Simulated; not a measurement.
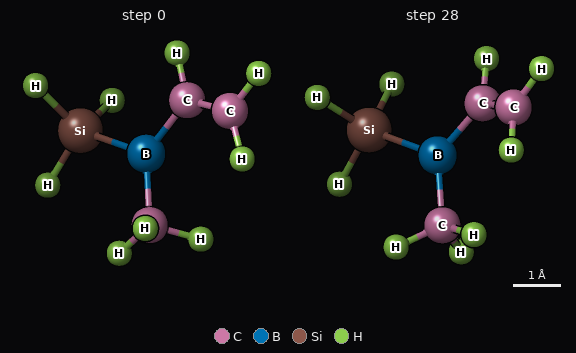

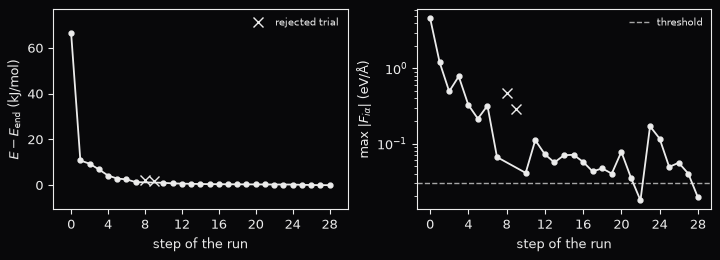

First and last geometry of a relaxation of C₃H₉BSi (coarse preliminary run), with the history of the run. The picture is a ball-and-stick view, seen from a free direction.

The start comes from a force field.

The calculation used an electronic-structure code, RKS PBE-D4/def2-SVP. (force threshold 0.03 eV/Å; at most 200 steps)

Question: Did the run converge, and what did it change?

Answer: It converged. An H atom moves most after the best rigid fit: 0.91 Å. Largest moves by element: H 0.91 Å, C 0.24 Å, B 0.08 Å, Si 0.04 Å. Near-neighbour distances that change, for instance: C–C 1.268 → 1.356 Å, H–Si 1.424 → 1.510 Å, C–H 1.038 → 1.110 Å, B–Si 1.975 → 2.039 Å. Among the angles between lasting bonds that change: B–C–H 108.3° → 116.1°, B–Si–H 106.4° → 112.6°, H–C–H 115.4° → 109.5°. Among other motions, groups turn about B–C by about 45°, B–C by about 25°. The energy falls by 66.5 kJ/mol in 26 accepted moves (28 points after the start). Largest force component: 4.7 eV/Å at the start, 0.019 eV/Å at the end. The line search rejected the trial steps at points 8, 9 of the run, counted from 0. The forces were under the threshold at step 22 (counted from 0), but the run went on from there.

```json
{"step": "0", "E − E(0), kJ/mol": "0.00", "largest force component, eV/Å": "4.6949", "note": ""}
{"step": "1", "E − E(0), kJ/mol": "-55.72", "largest force component, eV/Å": "1.2095", "note": ""}
{"step": "2", "E − E(0), kJ/mol": "-57.12", "largest force component, eV/Å": "0.4953", "note": ""}
{"step": "3", "E − E(0), kJ/mol": "-59.61", "largest force component, eV/Å": "0.7840", "note": ""}
{"step": "4", "E − E(0), kJ/mol": "-62.30", "largest force component, eV/Å": "0.3285", "note": ""}
{"step": "5", "E − E(0), kJ/mol": "-63.63", "largest force component, eV/Å": "0.2151", "note": ""}
{"step": "6", "E − E(0), kJ/mol": "-63.98", "largest force component, eV/Å": "0.3204", "note": ""}
{"step": "7", "E − E(0), kJ/mol": "-65.18", "largest force component, eV/Å": "0.0664", "note": ""}
{"step": "8", "E − E(0), kJ/mol": "-64.37", "largest force component, eV/Å": "0.4763", "note": "rejected"}
{"step": "9", "E − E(0), kJ/mol": "-64.59", "largest force component, eV/Å": "0.2879", "note": "rejected"}
{"step": "10", "E − E(0), kJ/mol": "-65.47", "largest force component, eV/Å": "0.0410", "note": ""}
{"step": "11", "E − E(0), kJ/mol": "-65.73", "largest force component, eV/Å": "0.1115", "note": ""}
{"step": "12", "E − E(0), kJ/mol": "-65.83", "largest force component, eV/Å": "0.0725", "note": ""}
{"step": "13", "E − E(0), kJ/mol": "-65.93", "largest force component, eV/Å": "0.0564", "note": ""}
{"step": "14", "E − E(0), kJ/mol": "-66.00", "largest force component, eV/Å": "0.0703", "note": ""}
{"step": "15", "E − E(0), kJ/mol": "-66.05", "largest force component, eV/Å": "0.0713", "note": ""}
{"step": "16", "E − E(0), kJ/mol": "-66.08", "largest force component, eV/Å": "0.0575", "note": ""}
{"step": "17", "E − E(0), kJ/mol": "-66.11", "largest force component, eV/Å": "0.0429", "note": ""}
{"step": "18", "E − E(0), kJ/mol": "-66.13", "largest force component, eV/Å": "0.0470", "note": ""}
{"step": "19", "E − E(0), kJ/mol": "-66.15", "largest force component, eV/Å": "0.0401", "note": ""}
{"step": "20", "E − E(0), kJ/mol": "-66.17", "largest force component, eV/Å": "0.0780", "note": ""}
{"step": "21", "E − E(0), kJ/mol": "-66.19", "largest force component, eV/Å": "0.0355", "note": ""}
{"step": "22", "E − E(0), kJ/mol": "-66.23", "largest force component, eV/Å": "0.0177", "note": ""}
{"step": "23", "E − E(0), kJ/mol": "-66.23", "largest force component, eV/Å": "0.1707", "note": ""}
{"step": "24", "E − E(0), kJ/mol": "-66.25", "largest force component, eV/Å": "0.1171", "note": ""}
{"step": "25", "E − E(0), kJ/mol": "-66.37", "largest force component, eV/Å": "0.0493", "note": ""}
{"step": "26", "E − E(0), kJ/mol": "-66.43", "largest force component, eV/Å": "0.0558", "note": ""}
{"step": "27", "E − E(0), kJ/mol": "-66.49", "largest force component, eV/Å": "0.0401", "note": ""}
{"step": "28", "E − E(0), kJ/mol": "-66.50", "largest force component, eV/Å": "0.0194", "note": ""}
```

Cost: the run behind this (14 atoms in its input) took 38 s (wall time) on 4 threads of Arm Neoverse V1. Launch command: `dft run in.yaml --threads 4 --pin off --events-out ev --progress --plain --max-ram 10444MiB`. The host was shared, so the time is rough. The program was a development build.
